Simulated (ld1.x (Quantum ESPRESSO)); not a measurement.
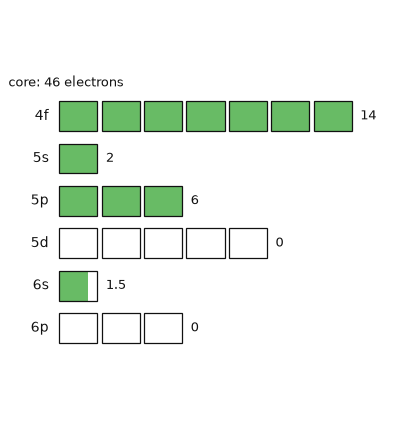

The valence shells of the reference configuration: a box for each of the 2l + 1 orbitals, shaded by the share of the shell that is filled, with the electron count at the right.

# Pseudopotential generation for Yb (part 1 of 2)

System: ytterbium (Yb, Z = 70), core [Kr] 4d10, reference valence 4f14 5s2 5p6 5d0 6s1.5 6p0 (an ion of charge +0.5), valence charge 24.
Method: PAW potential, PBE, fully relativistic, made with ld1.x (Quantum ESPRESSO) 7.5.

**The program's output**
```
     Program LD1 v.7.5
 classical turning point too close to mesh           4           3           3
 classical turning point too close to mesh           4           3          -4
     --------------------------- All-electron run ----------------------------

     Yb
     dirac relativistic calculation

     atomic number is 70.00
     dft =PBE   lsd =0 sic =0 latt =0  beta=0.20 tr2=1.0E-14
     Exchange-correlation= PBE
                           (   1   4   3   4   0   0   0)
     mesh =1269 r(mesh) =  99.63413 a.u. xmin = -7.00 dx = 0.01250
     1 Ry =  13.60569312 eV, c = 137.03599908

     n l j   nl                  e(Ry)          e(Ha)          e(eV)
     Spin orbit split results
     1 0 0.5 1S 1( 2.00)     -4496.0543     -2248.0271    -61171.9351
     2 0 0.5 2S 1( 2.00)      -761.4642      -380.7321    -10360.2480
     2 1 0.5 2P 1( 2.00)      -726.2245      -363.1123     -9880.7883
     2 1 1.5 2P 1( 4.00)      -649.2624      -324.6312     -8833.6652
     3 0 0.5 3S 1( 2.00)      -171.8070       -85.9035     -2337.5536
     3 1 0.5 3P 1( 2.00)      -156.2762       -78.1381     -2126.2465
     3 1 1.5 3P 1( 4.00)      -139.9403       -69.9701     -1903.9847
     4 0 0.5 4S 1( 2.00)       -33.9885       -16.9942      -462.4369
     4 1 0.5 4P 1( 2.00)       -27.7070       -13.8535      -376.9726
     4 1 1.5 4P 1( 4.00)       -24.0098       -12.0049      -326.6700
     3 2 1.5 3D 1( 4.00)      -113.5469       -56.7735     -1544.8847
     3 2 2.5 3D 1( 6.00)      -109.9783       -54.9891     -1496.3309
     5 0 0.5 5S 1( 2.00)        -4.2668        -2.1334       -58.0526
     5 1 0.5 5P 1( 2.00)        -2.5740        -1.2870       -35.0211
     5 1 1.5 5P 1( 4.00)        -2.1267        -1.0633       -28.9352
     4 2 1.5 4D 1( 4.00)       -13.6903        -6.8451      -186.2656
     4 2 2.5 4D 1( 6.00)       -13.0173        -6.5087      -177.1098
     4 3 2.5 4F 1( 6.00)        -0.5110        -0.2555        -6.9519
     4 3 3.5 4F 1( 8.00)        -0.4142        -0.2071        -5.6353
     5 2 1.5 5D 1( 0.00)        -0.2607        -0.1303        -3.5467
     5 2 2.5 5D 1( 0.00)        -0.2430        -0.1215        -3.3062
     6 0 0.5 6S 1( 1.50)        -0.4782        -0.2391        -6.5067
     6 1 0.5 6P 1( 0.00)        -0.2551        -0.1275        -3.4706
     6 1 1.5 6P 1( 0.00)        -0.2292        -0.1146        -3.1179
     Averaged results
     1 0     1S 1( 2.00)     -4496.0543     -2248.0271    -61171.9351
     2 0     2S 1( 2.00)      -761.4642      -380.7321    -10360.2480
     2 1     2P 1( 6.00)      -674.9165      -337.4582     -9182.7062
     3 0     3S 1( 2.00)      -171.8070       -85.9035     -2337.5536
     3 1     3P 1( 6.00)      -145.3856       -72.6928     -1978.0720
     4 0     4S 1( 2.00)       -33.9885       -16.9942      -462.4369
     4 1     4P 1( 6.00)       -25.2422       -12.6211      -343.4375
     3 2     3D 1(10.00)      -111.4057       -55.7029     -1515.7524
     5 0     5S 1( 2.00)        -4.2668        -2.1334       -58.0526
     5 1     5P 1( 6.00)        -2.2758        -1.1379       -30.9638
     4 2     4D 1(10.00)       -13.2865        -6.6433      -180.7721
     4 3     4F 1(14.00)        -0.4557        -0.2278        -6.1996
     5 2     5D 1( 0.00)        -0.2501        -0.1250        -3.4024
     6 0     6S 1( 1.50)        -0.4782        -0.2391        -6.5067
     6 1     6P 1( 0.00)        -0.2378        -0.1189        -3.2355

     final scf error:  9.2E-15 reached in  32 iterations

     Etot =  -28151.739366 Ry,  -14075.869683 Ha, -383023.926693 eV

     Ekin =   31282.110535 Ry,   15641.055267 Ha,  425614.796176 eV
     Encl =  -69901.713797 Ry,  -34950.856898 Ha, -951061.266687 eV
     Eh   =   11057.018179 Ry,    5528.509090 Ha,  150438.396206 eV
     Exc  =    -589.154284 Ry,    -294.577142 Ha,   -8015.852389 eV

     normalization and overlap integrals

     s(1S/1S) =  1.000000  <r> =   0.0197  <r2> =    0.0005  r(max) =   0.0123
     s(2S/2S) =  1.000000  <r> =   0.0827  <r2> =    0.0081  r(max) =   0.0708
     s(2P/2P) =  1.000000  <r> =   0.0687  <r2> =    0.0059  r(max) =   0.0531
     s(2P/2P) =  1.000000  <r> =   0.0762  <r2> =    0.0071  r(max) =   0.0594
     s(3S/3S) =  1.000000  <r> =   0.2162  <r2> =    0.0536  r(max) =   0.1997
     s(3P/3P) =  1.000000  <r> =   0.2061  <r2> =    0.0494  r(max) =   0.1876
     s(3P/3P) =  1.000000  <r> =   0.2201  <r2> =    0.0562  r(max) =   0.1997
     s(4S/4S) =  1.000000  <r> =   0.4878  <r2> =    0.2689  r(max) =   0.4557
     s(4P/4P) =  1.000000  <r> =   0.4956  <r2> =    0.2800  r(max) =   0.4557
     s(4P/4P) =  1.000000  <r> =   0.5280  <r2> =    0.3175  r(max) =   0.4851
     s(3D/3D) =  1.000000  <r> =   0.1935  <r2> =    0.0440  r(max) =   0.1575
     s(3D/3D) =  1.000000  <r> =   0.1978  <r2> =    0.0459  r(max) =   0.1615
     s(5S/5S) =  1.000000  <r> =   1.2092  <r2> =    1.6495  r(max) =   1.0661
     s(5P/5P) =  1.000000  <r> =   1.3682  <r2> =    2.1370  r(max) =   1.1636
     s(5P/5P) =  1.000000  <r> =   1.4871  <r2> =    2.5296  r(max) =   1.2542
     s(4D/4D) =  1.000000  <r> =   0.5534  <r2> =    0.3560  r(max) =   0.4851
     s(4D/4D) =  1.000000  <r> =   0.5650  <r2> =    0.3709  r(max) =   0.4973
     s(4F/4F) =  1.000000  <r> =   0.7763  <r2> =    0.8388  r(max) =   0.4790
     s(4F/4F) =  1.000000  <r> =   0.8008  <r2> =    0.9094  r(max) =   0.4851
     s(5D/5D) =  1.000000  <r> =   3.0595  <r2> =   11.8049  r(max) =   1.9670
     s(5D/5D) =  1.000000  <r> =   3.2126  <r2> =   13.0071  r(max) =   2.0678
     s(6S/6S) =  1.000000  <r> =   3.7173  <r2> =   15.6803  r(max) =   3.1629
     s(6P/6P) =  1.000000  <r> =   4.8716  <r2> =   27.0779  r(max) =   4.0613
     s(6P/6P) =  1.000000  <r> =   5.2200  <r2> =   31.0185  r(max) =   4.3776

     ------------------------ End of All-electron run ------------------------

     --------------------- Generating PAW atomic setup --------------------

      Generating local potential from pseudized AE potential:
      Matching radius rcloc =   2.0500

      Local pseudo, rcloc= 2.068 Estimated cut-off energy=     5.74 Ry

      Computing core charge for nlcc:

       r > 1.05 : true rho core
      Core charge pseudized with two Bessel functions
      Integrated core pseudo-charge :  10.45

     Fully relativistic calculation: |psi|^2

     Wfc 5S LC norm =  0.99967760 SC norm =  0.00032240 missing  0.00000000
     Speed at rcutus      0.517 a.u.,  v/c =  0.003776,  (v/c)^2 = -0.00001426

     Wfc 6S LC norm =  0.99996744 SC norm =  0.00003116 missing  0.00000140
     Speed at rcutus      0.463 a.u.,  v/c =  0.003381,  (v/c)^2 =  0.00001143

     Wfc 5P LC norm =  0.99974981 SC norm =  0.00025019 missing  0.00000000
     Speed at rcutus      0.343 a.u.,  v/c =  0.002506,  (v/c)^2 = -0.00000628

     Wfc 5P LC norm =  0.99978753 SC norm =  0.00021245 missing  0.00000002
     Speed at rcutus      0.313 a.u.,  v/c =  0.002281,  (v/c)^2 = -0.00000520

     Wfc 6P LC norm =  0.99998176 SC norm =  0.00001809 missing  0.00000015
     Speed at rcutus      0.288 a.u.,  v/c =  0.002101,  (v/c)^2 =  0.00000441

     Wfc 6P LC norm =  0.99998375 SC norm =  0.00001385 missing  0.00000240
     Speed at rcutus      0.208 a.u.,  v/c =  0.001516,  (v/c)^2 =  0.00000230

     Wfc 5D LC norm =  0.99994634 SC norm =  0.00005363 missing  0.00000003
     Speed at rcutus      0.334 a.u.,  v/c =  0.002439,  (v/c)^2 =  0.00000595

     Wfc 5D LC norm =  0.99995169 SC norm =  0.00004605 missing  0.00000226
     Speed at rcutus      0.345 a.u.,  v/c =  0.002516,  (v/c)^2 =  0.00000633

     Wfc 4F LC norm =  0.99929217 SC norm =  0.00070783 missing  0.00000000
     Speed at rcutus      1.295 a.u.,  v/c =  0.009453,  (v/c)^2 =  0.00008936

     Wfc 4F LC norm =  0.99931432 SC norm =  0.00068565 missing  0.00000003
     Speed at rcutus      1.332 a.u.,  v/c =  0.009719,  (v/c)^2 =  0.00009447
      Wfc-us  5S rcutus= 2.068  Estimated cut-off energy=    13.05 Ry
      Wfc-us  6S rcutus= 2.068  Estimated cut-off energy=    26.51 Ry
      Wfc-us  5P rcutus= 2.343  Estimated cut-off energy=    15.71 Ry
      Wfc-us  5P rcutus= 2.343  Estimated cut-off energy=    15.46 Ry
      Wfc-us  6P rcutus= 2.343  Estimated cut-off energy=    29.41 Ry
      Wfc-us  6P rcutus= 2.343  Estimated cut-off energy=    28.56 Ry
      Wfc-us  5D rcutus= 3.409  Estimated cut-off energy=     9.84 Ry
      Wfc-us  5D rcutus= 3.409  Estimated cut-off energy=     9.80 Ry
      Wfc-us  5D rcutus= 3.409  Estimated cut-off energy=    17.19 Ry
      Wfc-us  5D rcutus= 3.409  Estimated cut-off energy=    16.99 Ry
      Wfc-us  4F rcutus= 1.254  Estimated cut-off energy=   101.16 Ry
      Wfc-us  4F rcutus= 1.254  Estimated cut-off energy=   101.01 Ry
      Wfc-us  4F rcutus= 1.254  Estimated cut-off energy=   114.26 Ry
      Wfc-us  4F rcutus= 1.254  Estimated cut-off energy=   110.44 Ry

     Required augmentation: BESSEL   radius:    0.850000
     Suggested rho cutoff for augmentation: 213.33 Ry

     Estimated PAW energy =-1014.993605 Ryd

     The PAW screened D coefficients
     2.71584     2.21671     0.00000     0.00000     0.00000     0.00000
     0.00000     0.00000     0.00000     0.00000     0.00000     0.00000
     0.00000     0.00000
     2.21671     1.05401     0.00000     0.00000     0.00000     0.00000
     0.00000     0.00000     0.00000     0.00000     0.00000     0.00000
     0.00000     0.00000
     0.00000     0.00000    -1.06306     0.00000     0.39536     0.00000
     0.00000     0.00000     0.00000     0.00000     0.00000     0.00000
     0.00000     0.00000
     0.00000     0.00000     0.00000    -0.35362     0.00000     0.32886
     0.00000     0.00000     0.00000     0.00000     0.00000     0.00000
     0.00000     0.00000
     0.00000     0.00000     0.39536     0.00000     0.06077     0.00000
     0.00000     0.00000     0.00000     0.00000     0.00000     0.00000
     0.00000     0.00000
     0.00000     0.00000     0.00000     0.32886     0.00000     0.08579
     0.00000     0.00000     0.00000     0.00000     0.00000     0.00000
     0.00000     0.00000
     0.00000     0.00000     0.00000     0.00000     0.00000     0.00000
    -0.13595     0.00000     0.07227     0.00000     0.00000     0.00000
     0.00000     0.00000
     0.00000     0.00000     0.00000     0.00000     0.00000     0.00000
     0.00000    -0.11108     0.00000     0.06884     0.00000     0.00000
     0.00000     0.00000
     0.00000     0.00000     0.00000     0.00000     0.00000     0.00000
     0.07227     0.00000     0.67279     0.00000     0.00000     0.00000
     0.00000     0.00000
     0.00000     0.00000     0.00000     0.00000     0.00000     0.00000
     0.00000     0.06884     0.00000     0.67018     0.00000     0.00000
     0.00000     0.00000
     0.00000     0.00000     0.00000     0.00000     0.00000     0.00000
     0.00000     0.00000     0.00000     0.00000    -4.43613     0.00000
    -2.20891     0.00000
     0.00000     0.00000     0.00000     0.00000     0.00000     0.00000
     0.00000     0.00000     0.00000     0.00000     0.00000    -4.38057
     0.00000    -2.21489
     0.00000     0.00000     0.00000     0.00000     0.00000     0.00000
     0.00000     0.00000     0.00000     0.00000    -2.20891     0.00000
    -1.10469     0.00000
     0.00000     0.00000     0.00000     0.00000     0.00000     0.00000
     0.00000     0.00000     0.00000     0.00000     0.00000    -2.21489
     0.00000    -1.12105

     The PAW descreened D coefficients (US)
    -3.02868    -4.06993     0.00000     0.00000     0.00000     0.00000
     0.00000     0.00000     0.00000     0.00000     0.00000     0.00000
     0.00000     0.00000
    -4.06993    -2.78084     0.00000     0.00000     0.00000     0.00000
     0.00000     0.00000     0.00000     0.00000     0.00000     0.00000
     0.00000     0.00000
     0.00000     0.00000     7.16793     0.00000    -3.90039     0.00000
     0.00000     0.00000     0.00000     0.00000     0.00000     0.00000
     0.00000     0.00000
     0.00000     0.00000     0.00000     3.99013     0.00000    -2.59578
     0.00000     0.00000     0.00000     0.00000     0.00000     0.00000
     0.00000     0.00000
     0.00000     0.00000    -3.90039     0.00000    -4.16398     0.00000
     0.00000     0.00000     0.00000     0.00000     0.00000     0.00000
     0.00000     0.00000
     0.00000     0.00000     0.00000    -2.59578     0.00000    -2.22914
     0.00000     0.00000     0.00000     0.00000     0.00000     0.00000
     0.00000     0.00000
     0.00000     0.00000     0.00000     0.00000     0.00000     0.00000
     7.63456     0.00000     3.88576     0.00000     0.00000     0.00000
     0.00000     0.00000
     0.00000     0.00000     0.00000     0.00000     0.00000     0.00000
     0.00000     6.61507     0.00000     3.95178     0.00000     0.00000
     0.00000     0.00000
     0.00000     0.00000     0.00000     0.00000     0.00000     0.00000
     3.88576     0.00000     2.72550     0.00000     0.00000     0.00000
     0.00000     0.00000
     0.00000     0.00000     0.00000     0.00000     0.00000     0.00000
     0.00000     3.95178     0.00000     2.69580     0.00000     0.00000
     0.00000     0.00000
     0.00000     0.00000     0.00000     0.00000     0.00000     0.00000
     0.00000     0.00000     0.00000     0.00000     5.75100     0.00000
     3.49834     0.00000
     0.00000     0.00000     0.00000     0.00000     0.00000     0.00000
     0.00000     0.00000     0.00000     0.00000     0.00000     5.55835
     0.00000     3.37537
     0.00000     0.00000     0.00000     0.00000     0.00000     0.00000
     0.00000     0.00000     0.00000     0.00000     3.49834     0.00000
     2.10998     0.00000
     0.00000     0.00000     0.00000     0.00000     0.00000     0.00000
     0.00000     0.00000     0.00000     0.00000     0.00000     3.37537
     0.00000     2.02729

     ------------------- End of pseudopotential generation -------------------

 classical turning point too close to mesh           4           3           3
 classical turning point too close to mesh           4           3          -4
     --------------------------- All-electron run ----------------------------

     Yb
     dirac relativistic calculation

     atomic number is 70.00
     dft = SLA  PW   PBX  PBC   lsd =0 sic =0 latt =0  beta=0.20 tr2=1.0E-14
     Exchange-correlation=  SLA  PW   PBX  PBC
                           (   1   4   3   4   0   0   0)
     mesh =1269 r(mesh) =  99.63413 a.u. xmin = -7.00 dx = 0.01250
     1 Ry =  13.60569312 eV, c = 137.03599908

     n l j   nl                  e(Ry)          e(Ha)          e(eV)
     Spin orbit split results
     1 0 0.5 1S 1( 2.00)     -4496.0543     -2248.0271    -61171.9351
     2 0 0.5 2S 1( 2.00)      -761.4642      -380.7321    -10360.2480
     2 1 0.5 2P 1( 2.00)      -726.2245      -363.1123     -9880.7883
     2 1 1.5 2P 1( 4.00)      -649.2624      -324.6312     -8833.6652
     3 0 0.5 3S 1( 2.00)      -171.8070       -85.9035     -2337.5536
     3 1 0.5 3P 1( 2.00)      -156.2762       -78.1381     -2126.2465
     3 1 1.5 3P 1( 4.00)      -139.9403       -69.9701     -1903.9847
     4 0 0.5 4S 1( 2.00)       -33.9885       -16.9942      -462.4369
     4 1 0.5 4P 1( 2.00)       -27.7070       -13.8535      -376.9726
     4 1 1.5 4P 1( 4.00)       -24.0098       -12.0049      -326.6700
     3 2 1.5 3D 1( 4.00)      -113.5469       -56.7735     -1544.8847
     3 2 2.5 3D 1( 6.00)      -109.9783       -54.9891     -1496.3309
     5 0 0.5 5S 1( 2.00)        -4.2668        -2.1334       -58.0526
     5 1 0.5 5P 1( 2.00)        -2.5740        -1.2870       -35.0211
     5 1 1.5 5P 1( 4.00)        -2.1267        -1.0633       -28.9352
     4 2 1.5 4D 1( 4.00)       -13.6903        -6.8451      -186.2656
     4 2 2.5 4D 1( 6.00)       -13.0173        -6.5087      -177.1098
     4 3 2.5 4F 1( 6.00)        -0.5110        -0.2555        -6.9519
     4 3 3.5 4F 1( 8.00)        -0.4142        -0.2071        -5.6353
     5 2 1.5 5D 1( 0.00)        -0.2607        -0.1303        -3.5467
     5 2 2.5 5D 1( 0.00)        -0.2430        -0.1215        -3.3062
     6 0 0.5 6S 1( 1.50)        -0.4782        -0.2391        -6.5067
     6 1 0.5 6P 1( 0.00)        -0.2551        -0.1275        -3.4706
     6 1 1.5 6P 1( 0.00)        -0.2292        -0.1146        -3.1179
     Averaged results
     1 0     1S 1( 2.00)     -4496.0543     -2248.0271    -61171.9351
     2 0     2S 1( 2.00)      -761.4642      -380.7321    -10360.2480
     2 1     2P 1( 6.00)      -674.9165      -337.4582     -9182.7062
     3 0     3S 1( 2.00)      -171.8070       -85.9035     -2337.5536
     3 1     3P 1( 6.00)      -145.3856       -72.6928     -1978.0720
     4 0     4S 1( 2.00)       -33.9885       -16.9942      -462.4369
     4 1     4P 1( 6.00)       -25.2422       -12.6211      -343.4375
     3 2     3D 1(10.00)      -111.4057       -55.7029     -1515.7524
     5 0     5S 1( 2.00)        -4.2668        -2.1334       -58.0526
     5 1     5P 1( 6.00)        -2.2758        -1.1379       -30.9638
     4 2     4D 1(10.00)       -13.2865        -6.6433      -180.7721
     4 3     4F 1(14.00)        -0.4557        -0.2278        -6.1996
     5 2     5D 1( 0.00)        -0.2501        -0.1250        -3.4024
     6 0     6S 1( 1.50)        -0.4782        -0.2391        -6.5067
     6 1     6P 1( 0.00)        -0.2378        -0.1189        -3.2355

     final scf error:  9.2E-15 reached in  32 iterations

     Etot =  -28151.739366 Ry,  -14075.869683 Ha, -383023.926693 eV

     Ekin =   31282.110535 Ry,   15641.055267 Ha,  425614.796176 eV
     Encl =  -69901.713797 Ry,  -34950.856898 Ha, -951061.266687 eV
     Eh   =   11057.018179 Ry,    5528.509090 Ha,  150438.396206 eV
     Exc  =    -589.154284 Ry,    -294.577142 Ha,   -8015.852389 eV

     normalization and overlap integrals

     s(1S/1S) =  1.000000  <r> =   0.0197  <r2> =    0.0005  r(max) =   0.0123
     s(2S/2S) =  1.000000  <r> =   0.0827  <r2> =    0.0081  r(max) =   0.0708
     s(2P/2P) =  1.000000  <r> =   0.0687  <r2> =    0.0059  r(max) =   0.0531
     s(2P/2P) =  1.000000  <r> =   0.0762  <r2> =    0.0071  r(max) =   0.0594
     s(3S/3S) =  1.000000  <r> =   0.2162  <r2> =    0.0536  r(max) =   0.1997
     s(3P/3P) =  1.000000  <r> =   0.2061  <r2> =    0.0494  r(max) =   0.1876
     s(3P/3P) =  1.000000  <r> =   0.2201  <r2> =    0.0562  r(max) =   0.1997
     s(4S/4S) =  1.000000  <r> =   0.4878  <r2> =    0.2689  r(max) =   0.4557
     s(4P/4P) =  1.000000  <r> =   0.4956  <r2> =    0.2800  r(max) =   0.4557
     s(4P/4P) =  1.000000  <r> =   0.5280  <r2> =    0.3175  r(max) =   0.4851
     s(3D/3D) =  1.000000  <r> =   0.1935  <r2> =    0.0440  r(max) =   0.1575
     s(3D/3D) =  1.000000  <r> =   0.1978  <r2> =    0.0459  r(max) =   0.1615
     s(5S/5S) =  1.000000  <r> =   1.2092  <r2> =    1.6495  r(max) =   1.0661
     s(5P/5P) =  1.000000  <r> =   1.3682  <r2> =    2.1370  r(max) =   1.1636
     s(5P/5P) =  1.000000  <r> =   1.4871  <r2> =    2.5296  r(max) =   1.2542
     s(4D/4D) =  1.000000  <r> =   0.5534  <r2> =    0.3560  r(max) =   0.4851
     s(4D/4D) =  1.000000  <r> =   0.5650  <r2> =    0.3709  r(max) =   0.4973
     s(4F/4F) =  1.000000  <r> =   0.7763  <r2> =    0.8388  r(max) =   0.4790
     s(4F/4F) =  1.000000  <r> =   0.8008  <r2> =    0.9094  r(max) =   0.4851
     s(5D/5D) =  1.000000  <r> =   3.0595  <r2> =   11.8049  r(max) =   1.9670
     s(5D/5D) =  1.000000  <r> =   3.2126  <r2> =   13.0071  r(max) =   2.0678
     s(6S/6S) =  1.000000  <r> =   3.7173  <r2> =   15.6803  r(max) =   3.1629
     s(6P/6P) =  1.000000  <r> =   4.8716  <r2> =   27.0779  r(max) =   4.0613
     s(6P/6P) =  1.000000  <r> =   5.2200  <r2> =   31.0185  r(max) =   4.3776

     ------------------------ End of All-electron run ------------------------

     Computing logarithmic derivative in   3.74445
     Computing logarithmic derivative in   3.74445
     Computing the partial wave expansion
     R is outside the sphere for l=    0 j= 0.50
     R is outside the sphere for l=    0 j= 0.50
     R is outside the sphere for l=    1 j= 0.50
     R is outside the sphere for l=    1 j= 0.50
     R is outside the sphere for l=    1 j= 1.50
     R is outside the sphere for l=    1 j= 1.50
     R is outside the sphere for l=    2 j= 1.50
     R is outside the sphere for l=    2 j= 1.50
     R is outside the sphere for l=    2 j= 2.50
     R is outside the sphere for l=    2 j= 2.50
     R is outside the sphere for l=    3 j= 2.50
     R is outside the sphere for l=    3 j= 2.50
     R is outside the sphere for l=    3 j= 3.50
     R is outside the sphere for l=    3 j= 3.50

     ---------------------- Testing the pseudopotential ----------------------

     Yb
     dirac relativistic calculation

     atomic number is 70.00   valence charge is 24.00
     dft = SLA  PW   PBX  PBC   lsd =0 sic =0 latt =0  beta=0.20 tr2=1.0E-14
     mesh =1269 r(mesh) =  99.63413 xmin = -7.00 dx = 0.01250

     n l  j  nl             e AE (Ry)       e PS (Ry)    De AE-PS (Ry)
     4 3 2.5 4F   1( 6.00)       -0.51096       -0.51096        0.00000
     4 3 3.5 4F   1( 8.00)       -0.41419       -0.41419        0.00000
     1 0 0.5 5S   1( 2.00)       -4.26679       -4.26679        0.00000
     2 1 0.5 5P   1( 2.00)       -2.57401       -2.57401        0.00000
     2 1 1.5 5P   1( 4.00)       -2.12670       -2.12670        0.00000
     3 2 1.5 5D   1( 0.00)       -0.26068       -0.26068        0.00000
     3 2 2.5 5D   1( 0.00)       -0.24300       -0.24301        0.00000
     2 0 0.5 6S   1( 1.50)       -0.47824       -0.47824       -0.00000
     3 1 0.5 6P   1( 0.00)       -0.25508       -0.25508       -0.00000
     3 1 1.5 6P   1( 0.00)       -0.22916       -0.22916       -0.00000

     eps = 3.6E-15  iter = 10

     Etot =  -28151.739366 Ry,  -14075.869683 Ha, -383023.926693 eV
     Etotps = -1014.993602 Ry,    -507.496801 Ha,  -13809.691467 eV

     Ekin =     897.067407 Ry,     448.533703 Ha,   12205.223850 eV
     Encl =   -1796.898009 Ry,    -898.449004 Ha,  -24448.042878 eV
     Ehrt =     473.991281 Ry,     236.995641 Ha,    6448.979916 eV
     Ecxc =    -589.154281 Ry,    -294.577141 Ha,   -8015.852355 eV
     (Ecc =     -26.775838 Ry,     -13.387919 Ha,    -364.303829 eV)

     ---------------------- End of pseudopotential test ----------------------
```

(Continued in part 2.) Outcome of the run: generated.

Cost: the run behind this took 5.1 s of wall time on one thread (processor not recorded).
